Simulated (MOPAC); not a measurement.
# CH4BrSi: geometry relaxation

- system: CH4BrSi, multiplicity 2, SMILES C[SiH]Br
- method: PM6, unrestricted, COSMO solvent thf (MOPAC 23.2.5)

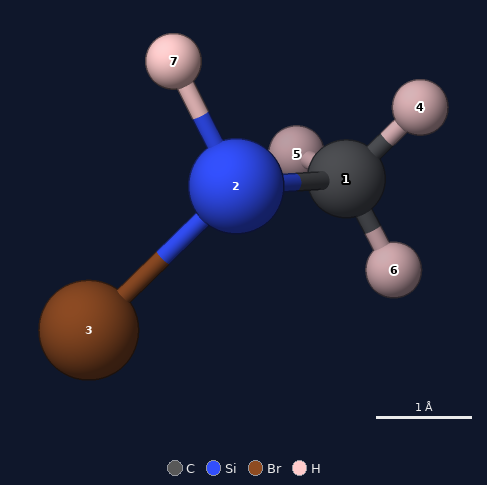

*The input geometry (ball-and-stick view, seen at a tilt; atoms are numbered from 1 in the order of the input).*

Bond lengths as drawn: Br–Si 2.21 Å, C–H 1.09 Å, C–Si 1.84 Å and H–Si 1.48 Å.

**Results in brief**

| quantity | value |
| --- | --- |
| outcome | converged |
| heat of formation | −0.91 kcal/mol |
| basis functions | 26 |
| largest force | 0.023 eV/Å |
| ⟨S²⟩ | 0.753 |
| dipole moment | 3.30 D |
| hardware | 1 thread of Arm Neoverse N1, 54 GiB of memory available, shared host |
| peak memory | 0.12 GiB |

**Remarks**

MOPAC's energies along a path are heats of formation.

**Input file (mol.mop)**
```
PM6 CYCLES=200 UHF EPS=7.43 DOUBLET LBFGS AUX(PRECISION=6) THREADS=1


C   1.03916 1  0.07211 1 -0.08334 1
Si  2.88316 1  0.07519 1 -0.09228 1
Br  3.59646 1 -1.08797 1 -1.82836 1
H   0.65090 1  0.63141 1  0.77363 1
H   0.64152 1 -0.94586 1 -0.01977 1
H   0.63320 1  0.53242 1 -0.98915 1
H   3.40612 1 -0.55246 1  1.14752 1
```

Run as:
```bash
obabel -:"C[SiH]Br" --gen3d -omop -xk "PM6 CYCLES=200 UHF EPS=7.43 DOUBLET LBFGS AUX(PRECISION=6) THREADS=1" -O mol.mop
mopac mol.mop
```

**Output**
```
MOPAC v23.2.5
PM6 CALCULATION RESULTS

 *  PM6        - The PM6 Hamiltonian to be used
 *  DOUBLET    - SPIN STATE DEFINED AS A DOUBLET
 *  UHF        - UNRESTRICTED HARTREE-FOCK CALCULATION
 *  EPS=7.43   - USE COSMO IMPLICIT SOLVATION MODEL
 *  LBFGS      - USE THE LBFGS GEOMETRY OPTIMIZER
 *  THREADS=1  - MULTI-THREADING NOT USED
 *  CYCLES=    - DO A MAXIMUM OF 200 STEPS
 *  AUX        - OUTPUT AUXILIARY INFORMATION
PM6 CYCLES=200 UHF EPS=7.43 DOUBLET LBFGS AUX(PRECISION=6) THREADS=1

   ATOM   CHEMICAL          X               Y               Z
  NUMBER   SYMBOL      (ANGSTROMS)     (ANGSTROMS)     (ANGSTROMS)

     1       C          1.03916000  *   0.07211000  *  -0.08334000  *
     2      Si          2.88316000  *   0.07519000  *  -0.09228000  *
     3      Br          3.59646000  *  -1.08797000  *  -1.82836000  *
     4       H          0.65090000  *   0.63141000  *   0.77363000  *
     5       H          0.64152000  *  -0.94586000  *  -0.01977000  *
     6       H          0.63320000  *   0.53242000  *  -0.98915000  *
     7       H          3.40612000  *  -0.55246000  *   1.14752000  *

          CARTESIAN COORDINATES

    NO.       ATOM           X           Y           Z

     1         C          1.0392      0.0721     -0.0833
     2        Si          2.8832      0.0752     -0.0923
     3        Br          3.5965     -1.0880     -1.8284
     4         H          0.6509      0.6314      0.7736
     5         H          0.6415     -0.9459     -0.0198
     6         H          0.6332      0.5324     -0.9891
     7         H          3.4061     -0.5525      1.1475

           Empirical Formula: C H4 Si Br  =     7 atoms

      MOLECULAR POINT GROUP   :   C1

 DOUBLET STATE CALCULATION

          UHF CALCULATION, NO. OF ALPHA ELECTRONS =   10
                           NO. OF BETA  ELECTRONS =    9

          Geometry optimization using L-BFGS
 CYCLE:     1 TIME:   0.016 TIME LEFT:  2.00D  GRAD.:    22.178 HEAT: 0.8218601
 CYCLE:     2 TIME:   0.008 TIME LEFT:  2.00D  GRAD.:    22.054 HEAT: 0.8169084
 CYCLE:     3 TIME:   0.008 TIME LEFT:  2.00D  GRAD.:    12.888 HEAT: 0.8922063E-01
 CYCLE:     4 TIME:   0.008 TIME LEFT:  2.00D  GRAD.:    12.191 HEAT:-0.1959049
 CYCLE:     5 TIME:   0.008 TIME LEFT:  2.00D  GRAD.:    20.023 HEAT:-0.3517032
 CYCLE:     6 TIME:   0.008 TIME LEFT:  2.00D  GRAD.:     6.931 HEAT:-0.5466169
 CYCLE:     7 TIME:   0.008 TIME LEFT:  2.00D  GRAD.:     4.544 HEAT:-0.5840371
 CYCLE:     8 TIME:   0.008 TIME LEFT:  2.00D  GRAD.:     4.337 HEAT:-0.6602517
 CYCLE:     9 TIME:   0.008 TIME LEFT:  2.00D  GRAD.:     5.540 HEAT:-0.7432295
 CYCLE:    10 TIME:   0.000 TIME LEFT:  2.00D  GRAD.:    12.575 HEAT:-0.7660213
 CYCLE:    11 TIME:   0.008 TIME LEFT:  2.00D  GRAD.:     3.527 HEAT:-0.8561034
 CYCLE:    12 TIME:   0.008 TIME LEFT:  2.00D  GRAD.:     2.165 HEAT:-0.8743809
 CYCLE:    13 TIME:   0.008 TIME LEFT:  2.00D  GRAD.:     1.972 HEAT:-0.8879730
 CYCLE:    14 TIME:   0.008 TIME LEFT:  2.00D  GRAD.:     2.954 HEAT:-0.8925679
 CYCLE:    15 TIME:   0.008 TIME LEFT:  2.00D  GRAD.:     1.262 HEAT:-0.8972898
 CYCLE:    16 TIME:   0.008 TIME LEFT:  2.00D  GRAD.:     1.149 HEAT:-0.9003877
 CYCLE:    17 TIME:   0.008 TIME LEFT:  2.00D  GRAD.:     1.447 HEAT:-0.9043638
 CYCLE:    18 TIME:   0.008 TIME LEFT:  2.00D  GRAD.:     1.156 HEAT:-0.9101167
 CYCLE:    19 TIME:   0.008 TIME LEFT:  2.00D  GRAD.:     0.859 HEAT:-0.9097012

 -------------------------------------------------------------------------------
 PM6 CYCLES=200 UHF EPS=7.43 DOUBLET LBFGS AUX(PRECISION=6) THREADS=1

     HERBERTS TEST WAS SATISFIED IN BFGS
     SCF FIELD WAS ACHIEVED

                              PM6 CALCULATION

          FINAL HEAT OF FORMATION =         -0.90970 KCAL/MOL =      -3.80620 KJ/MOL
          VAN DER WAALS AREA      =        116.55 SQUARE ANGSTROMS

          DIELECTRIC ENERGY       =         -0.15276 EV
          COSMO AREA              =        116.55 SQUARE ANGSTROMS
          COSMO VOLUME            =        106.79 CUBIC ANGSTROMS

          GRADIENT NORM           =          0.85855          =       0.32450 PER ATOM
          IONIZATION POTENTIAL    =          7.125350 EV
          ALPHA SOMO LUMO (EV)    =         -7.125 -0.911
          BETA  SOMO LUMO (EV)    =        -10.579 -1.214
          NO. OF ALPHA ELECTRONS  =         10
          NO. OF BETA  ELECTRONS  =          9
          MOLECULAR WEIGHT        =        124.0321         POINT GROUP:  C1

          MOLECULAR DIMENSIONS (Angstroms)

            Atom       Atom       Distance
            H     4   Br     3     4.43405
            H     7    H     6     3.52332
            H     5   Si     2     1.76804

          SCF CALCULATIONS        =         21

          WALL-CLOCK TIME         =      0.164 SECONDS
          COMPUTATION TIME        =      0.160 SECONDS

   ATOM   CHEMICAL          X               Y               Z
  NUMBER   SYMBOL      (ANGSTROMS)     (ANGSTROMS)     (ANGSTROMS)

     1       C          1.01520453  *   0.06096577  *  -0.08575024  *
     2      Si          2.85662565  *  -0.05670664  *  -0.15060917  *
     3      Br          3.79574315  *  -1.07404526  *  -1.87725732  *
     4       H          0.71606521  *   0.66463838  *   0.79732122  *
     5       H          0.52094473  *  -0.92092037  *   0.02622608  *
     6       H          0.55997932  *   0.54373638  *  -0.96515137  *
     7       H          3.38595742  *  -0.49282825  *   1.16347079  *

                             CARTESIAN COORDINATES

   1    C        1.015204531     0.060965767    -0.085750241
   2   Si        2.856625646    -0.056706641    -0.150609166
   3   Br        3.795743146    -1.074045263    -1.877257315
   4    H        0.716065214     0.664638375     0.797321221
   5    H        0.520944726    -0.920920369     0.026226082
   6    H        0.559979318     0.543736380    -0.965151369
   7    H        3.385957419    -0.492828250     1.163470788

           Empirical Formula: C H4 Si Br  =     7 atoms

      MOLECULAR POINT GROUP   :   C1

          ALPHA EIGENVALUES
 -28.48079 -25.02998 -17.33207 -14.06188 -13.90221 -12.04435 -11.82702 -11.29682
 -10.76965  -7.12535  -0.91134   0.23182   1.07572   1.59648   1.73553   2.08540
   3.59616   4.31561   5.68984   5.75308   6.89969 114.32687 114.36824 114.42642
 114.62971 114.63273

           BETA EIGENVALUES
 -27.78424 -24.96748 -16.88190 -13.97363 -13.83203 -11.77185 -11.36990 -11.17726
 -10.57917  -1.21367  -0.49446   0.50947   1.25943   1.71879   1.90695   2.22929
   3.79051   4.56272   5.71367   5.76938   6.91523 114.58981 114.60556 114.84255
 114.95974 115.00879

              NET ATOMIC CHARGES AND DIPOLE CONTRIBUTIONS

  ATOM NO.   TYPE          CHARGE      No. of ELECS.   s-Pop       p-Pop       d-Pop
    1          C          -0.777037        4.7770     1.08257     3.69447
    2         Si           0.364276        3.6357     1.38440     1.75704     0.49429
    3         Br          -0.287216        7.2872     1.96019     5.32409     0.00294
    4          H           0.219951        0.7800     0.78005
    5          H           0.213347        0.7867     0.78665
    6          H           0.208937        0.7911     0.79106
    7          H           0.057744        0.9423     0.94226
 DIPOLE           X         Y         Z       TOTAL
 POINT-CHG.    -1.236     1.322     2.870     3.393
 HYBRID        -1.053    -0.784    -0.556     1.426
 SUM           -2.289     0.538     2.314     3.299

          ATOMIC ORBITAL ELECTRON POPULATIONS

     Atom    s        px        py        pz      x^2-y^2     xz        z^2       yz        xy
    1  C   1.08257   1.28531   1.20120   1.20795
    2 Si   1.38440   0.59562   0.47454   0.68688   0.10673   0.10708   0.14760   0.05959   0.07329
    3 Br   1.96019   1.82985   1.82337   1.67086   0.00023   0.00077   0.00079   0.00083   0.00032
    4  H   0.78005
    5  H   0.78665
    6  H   0.79106
    7  H   0.94226

                    (SZ)    =    0.500000
                    (S**2)  =    0.753309

          ATOMIC ORBITAL SPIN POPULATIONS

    Atom   Total    s     px     py     pz   x^2-y^2  xz     z^2    yz     xy
         Atomic
    1  C  0.0557  0.006  0.043  0.002  0.004
    2 Si  0.7420  0.213  0.068  0.286  0.077  0.034 -0.005  0.029  0.003  0.038
    3 Br  0.1497  0.001  0.005  0.103  0.040  0.000  0.000  0.000  0.000  0.000
    4  H -0.0020 -0.002
    5  H  0.0050  0.005
    6  H -0.0015 -0.001
    7  H  0.0511  0.051

 *                    *
 * JOB ENDED NORMALLY *
 *                    *

 TOTAL JOB TIME:             0.16 SECONDS

 == MOPAC DONE ==
```

**Trajectory as extended XYZ (Å, eV, eV/Å), 15 of the 19 frames kept, from step=0 to step=18**
```
7
Properties=species:S:1:pos:R:3:forces:R:3 step=0 energy=0.03564
C     1.0392    0.0721   -0.0833    0.2783   0.2569  -0.0351
Si    2.8832    0.0752   -0.0923   -0.0254  -0.4367   0.1830
Br    3.5965   -1.0880   -1.8284    0.2704  -0.0389  -0.3323
H     0.6509    0.6314    0.7736   -0.1873   0.1600   0.2668
H     0.6415   -0.9459   -0.0198   -0.1609  -0.2540   0.0333
H     0.6332    0.5324   -0.9891   -0.2197   0.0938  -0.1870
H     3.4061   -0.5525    1.1475    0.0446   0.2189   0.0713
7
Properties=species:S:1:pos:R:3:forces:R:3 step=1 energy=0.03542
C     1.0392    0.0722   -0.0833    0.2743   0.2548  -0.0342
Si    2.8832    0.0751   -0.0922   -0.0245  -0.4360   0.1810
Br    3.5965   -1.0880   -1.8284    0.2700  -0.0386  -0.3315
H     0.6509    0.6314    0.7737   -0.1863   0.1590   0.2650
H     0.6415   -0.9459   -0.0198   -0.1595  -0.2508   0.0330
H     0.6331    0.5324   -0.9892   -0.2188   0.0933  -0.1857
H     3.4061   -0.5524    1.1475    0.0448   0.2182   0.0723
7
Properties=species:S:1:pos:R:3:forces:R:3 step=3 energy=-0.00850
C     1.0421    0.0890   -0.0825   -0.2555  -0.1179   0.0906
Si    2.8802    0.0208   -0.0879    0.0157  -0.1263  -0.1722
Br    3.6337   -1.0907   -1.8694    0.1330   0.0292  -0.0636
H     0.6348    0.6441    0.7918    0.0624  -0.0477  -0.1494
H     0.6311   -0.9492   -0.0167    0.0043   0.2290   0.0113
H     0.6125    0.5396   -0.9975    0.0059  -0.0015   0.1366
H     3.4160   -0.5287    1.1702    0.0342   0.0351   0.1466
7
Properties=species:S:1:pos:R:3:forces:R:3 step=4 energy=-0.01525
C     1.0283    0.0897   -0.0673    0.2163  -0.1392  -0.5408
Si    2.8853   -0.0310   -0.0992   -0.3104   0.0966  -0.1828
Br    3.6738   -1.0879   -1.9006    0.0378   0.0297   0.0711
H     0.6322    0.6487    0.7866   -0.0288   0.1159   0.1608
H     0.6144   -0.9384   -0.0114   -0.0956   0.0574   0.0489
H     0.5955    0.5491   -0.9923    0.1773  -0.1265   0.3751
H     3.4211   -0.5054    1.1924    0.0034  -0.0340   0.0676
7
Properties=species:S:1:pos:R:3:forces:R:3 step=5 energy=-0.02370
C     1.0315    0.0853   -0.0798    0.0530  -0.0045   0.1309
Si    2.8777   -0.0323   -0.1058   -0.0147   0.0239  -0.0251
Br    3.6780   -1.0867   -1.9008    0.0463   0.0240   0.0573
H     0.6317    0.6517    0.7894    0.1214  -0.0521  -0.0980
H     0.6108   -0.9348   -0.0098   -0.1326  -0.0538   0.0313
H     0.5992    0.5464   -0.9813   -0.0016   0.0387  -0.0122
H     3.4216   -0.5047    1.1963   -0.0718   0.0239  -0.0842
7
Properties=species:S:1:pos:R:3:forces:R:3 step=6 energy=-0.02533
C     1.0329    0.0836   -0.0783    0.0249  -0.0304   0.0381
Si    2.8777   -0.0282   -0.1069   -0.0034   0.0042  -0.0154
Br    3.6764   -1.0859   -1.8965    0.0589   0.0163   0.0318
H     0.6351    0.6502    0.7866    0.0837  -0.0083  -0.0167
H     0.6084   -0.9358   -0.0092   -0.1126  -0.0349   0.0298
H     0.6008    0.5467   -0.9804    0.0033   0.0245  -0.0025
H     3.4192   -0.5057    1.1928   -0.0548   0.0285  -0.0651
7
Properties=species:S:1:pos:R:3:forces:R:3 step=8 energy=-0.03223
C     1.0321    0.0684   -0.0760   -0.0451  -0.0708  -0.1063
Si    2.8739   -0.0390   -0.1232   -0.0178  -0.0026   0.0279
Br    3.7068   -1.0788   -1.8929    0.0663  -0.0095  -0.0146
H     0.6606    0.6509    0.7825    0.0268   0.0540   0.1550
H     0.5698   -0.9363    0.0021   -0.0160   0.0442   0.0081
H     0.6019    0.5523   -0.9685   -0.0156  -0.0194  -0.0516
H     3.4055   -0.4927    1.1842    0.0014   0.0041  -0.0184
7
Properties=species:S:1:pos:R:3:forces:R:3 step=9 energy=-0.03322
C     1.0249    0.0419   -0.0772   -0.1124   0.4126  -0.1303
Si    2.8651   -0.0541   -0.1392   -0.0662  -0.0033  -0.0705
Br    3.7547   -1.0712   -1.8912    0.0386  -0.0058  -0.0031
H     0.6988    0.6554    0.7933    0.0641  -0.0845  -0.0102
H     0.5203   -0.9290    0.0167   -0.0463  -0.1035  -0.0025
H     0.5976    0.5580   -0.9655    0.0435  -0.1693   0.1145
H     3.3890   -0.4761    1.1714    0.0788  -0.0463   0.1021
7
Properties=species:S:1:pos:R:3:forces:R:3 step=10 energy=-0.03712
C     1.0209    0.0521   -0.0797   -0.0055   0.0085   0.0074
Si    2.8633   -0.0586   -0.1409   -0.0495   0.0049  -0.0207
Br    3.7593   -1.0715   -1.8947    0.0224  -0.0033   0.0183
H     0.6997    0.6542    0.7944    0.0198  -0.0086   0.0487
H     0.5186   -0.9303    0.0168    0.0370   0.0656  -0.0186
H     0.5968    0.5544   -0.9636   -0.0573  -0.0353  -0.0586
H     3.3918   -0.4754    1.1760    0.0330  -0.0318   0.0234
7
Properties=species:S:1:pos:R:3:forces:R:3 step=12 energy=-0.03851
C     1.0177    0.0571   -0.0815    0.0436   0.0049   0.0265
Si    2.8607   -0.0575   -0.1410   -0.0261   0.0078  -0.0105
Br    3.7637   -1.0721   -1.8914    0.0147  -0.0012   0.0189
H     0.7047    0.6534    0.8022    0.0076  -0.0059  -0.0304
H     0.5198   -0.9252    0.0152    0.0014   0.0116  -0.0004
H     0.5895    0.5483   -0.9706   -0.0424  -0.0004   0.0005
H     3.3945   -0.4792    1.1753    0.0012  -0.0168  -0.0046
7
Properties=species:S:1:pos:R:3:forces:R:3 step=13 energy=-0.03871
C     1.0183    0.0567   -0.0819   -0.0724   0.0135  -0.0225
Si    2.8567   -0.0596   -0.1455    0.0721  -0.0021   0.0250
Br    3.7756   -1.0711   -1.8876    0.0094  -0.0038   0.0112
H     0.7133    0.6538    0.8042    0.0009   0.0090  -0.0279
H     0.5119   -0.9207    0.0170    0.0132  -0.0082   0.0091
H     0.5813    0.5456   -0.9707   -0.0077  -0.0017   0.0404
H     3.3934   -0.4797    1.1729   -0.0155  -0.0067  -0.0354
7
Properties=species:S:1:pos:R:3:forces:R:3 step=14 energy=-0.03891
C     1.0176    0.0571   -0.0825   -0.0180   0.0037  -0.0103
Si    2.8581   -0.0584   -0.1449    0.0182   0.0052   0.0020
Br    3.7753   -1.0712   -1.8860    0.0138  -0.0059   0.0035
H     0.7135    0.6539    0.8035   -0.0046   0.0152  -0.0181
H     0.5128   -0.9206    0.0169    0.0106  -0.0155   0.0100
H     0.5802    0.5450   -0.9701   -0.0148   0.0087   0.0203
H     3.3930   -0.4809    1.1713   -0.0052  -0.0115  -0.0074
7
Properties=species:S:1:pos:R:3:forces:R:3 step=15 energy=-0.03905
C     1.0173    0.0574   -0.0830    0.0088  -0.0040  -0.0076
Si    2.8590   -0.0577   -0.1450   -0.0143   0.0083  -0.0075
Br    3.7768   -1.0715   -1.8844    0.0166  -0.0073  -0.0029
H     0.7139    0.6546    0.8020   -0.0072   0.0208  -0.0019
H     0.5132   -0.9206    0.0174    0.0117  -0.0176   0.0106
H     0.5776    0.5449   -0.9688   -0.0149   0.0129   0.0027
H     3.3926   -0.4823    1.1700   -0.0007  -0.0131   0.0067
7
Properties=species:S:1:pos:R:3:forces:R:3 step=17 energy=-0.03947
C     1.0157    0.0589   -0.0850    0.0219  -0.0036   0.0030
Si    2.8583   -0.0559   -0.1472   -0.0300   0.0003  -0.0147
Br    3.7876   -1.0734   -1.8800    0.0085  -0.0012  -0.0038
H     0.7162    0.6603    0.7988   -0.0075   0.0097   0.0094
H     0.5163   -0.9216    0.0213    0.0124  -0.0008   0.0094
H     0.5660    0.5452   -0.9659    0.0007   0.0011  -0.0129
H     3.3904   -0.4886    1.1662   -0.0060  -0.0055   0.0094
7
Properties=species:S:1:pos:R:3:forces:R:3 step=18 energy=-0.03945
C     1.0152    0.0610   -0.0858    0.0083   0.0081   0.0133
Si    2.8566   -0.0567   -0.1506   -0.0012   0.0056   0.0034
Br    3.7957   -1.0740   -1.8773    0.0030  -0.0009  -0.0084
H     0.7161    0.6646    0.7973    0.0017   0.0031   0.0033
H     0.5209   -0.9209    0.0262   -0.0066  -0.0149   0.0085
H     0.5600    0.5437   -0.9652    0.0022   0.0003  -0.0228
H     3.3860   -0.4928    1.1635   -0.0075  -0.0013   0.0027
```

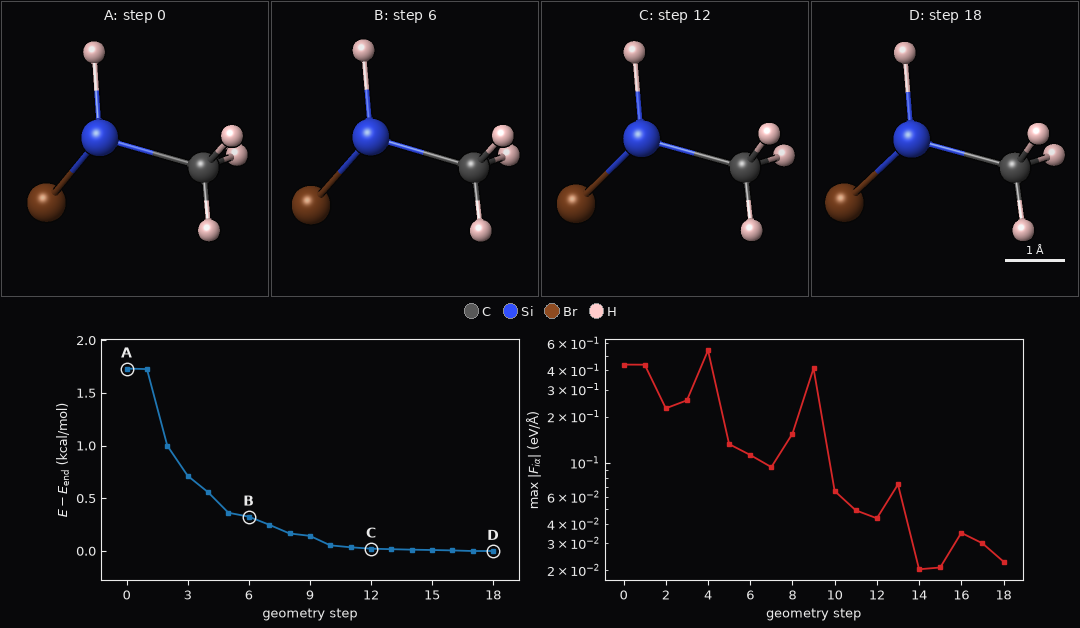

*Frames of the relaxation (ball-and-stick view, seen at a tilt) above the curves, on which the letters mark them (steps are counted from 0).*

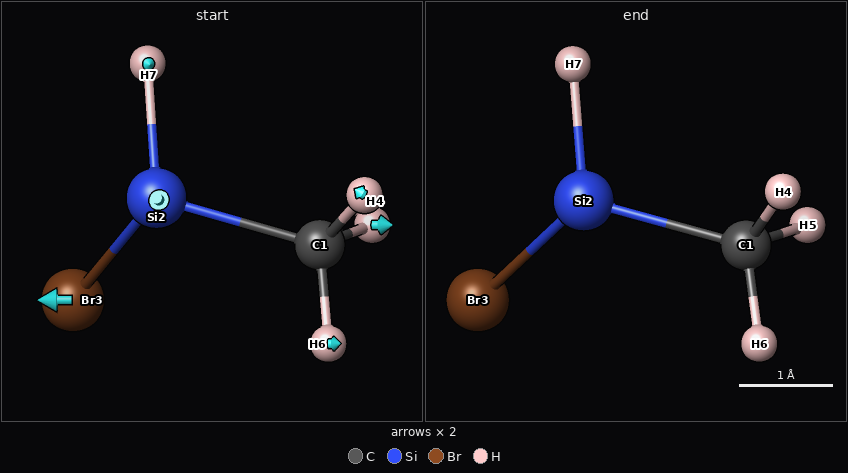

*Before (left) and after (right) the relaxation, at one scale (ball-and-stick view, seen at a tilt). The teal arrows give the displacements, magnified 2 times.*

The largest move after the best rigid fit is that of Br3, 0.21 Å. By element the largest moves are Br 0.21 Å, Si 0.15 Å, H 0.13 Å, C 0.03 Å. Distances before and after: C1–H4 1.095 → 1.111 Å, C1–H5 1.095 → 1.105 Å, Si2–Br3 2.208 → 2.213 Å. Among the angles that change: C1–Si2–Br3 109.0° → 118.7°, Br3–Si2–H7 108.7° → 113.9°, Si2–C1–H6 111.5° → 114.3°. The energy falls by 1.73 kcal/mol in 18 geometry steps. The largest force component goes from 0.44 to 0.023 eV/Å. (Atoms are counted from 1 in the order of the input.)
